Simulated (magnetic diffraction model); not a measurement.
# Tm₃Si₂S₈I: nuclear and magnetic neutron lines

A calculated neutron powder pattern of Tm₃Si₂S₈I, monoclinic, space group C2/c (No. 15), a = 15.966 Å, b = 7.717 Å, c = 10.755 Å and β = 98.2°, at a wavelength of 2.0775 Å. The crystal is hypothetical, and its magnetic structure is assumed: ferrimagnetic order, moments of 5.5 μ_B on Tm along c; form factor of Tm³⁺. Intensities are relative to the strongest nuclear line (100).

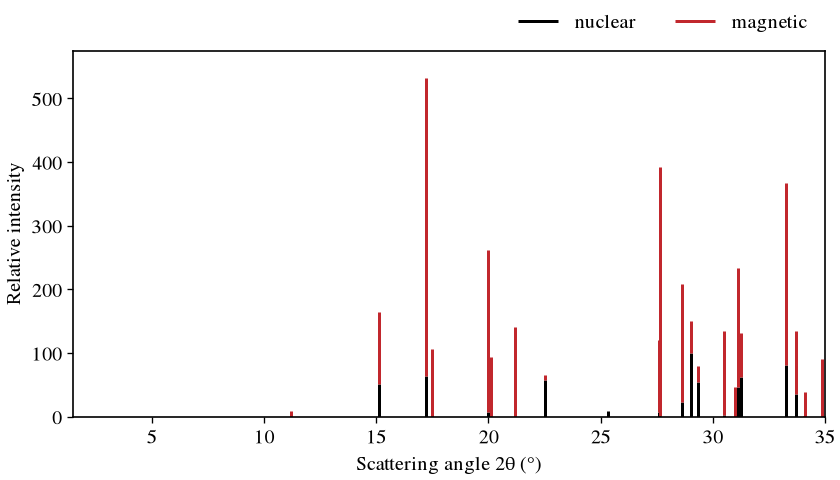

Order with this vector puts magnetic lines where the nuclei give none: the strongest in the plot, 2 0 −1, is at 17.5°, followed by 2 0 1 at 20.1°.
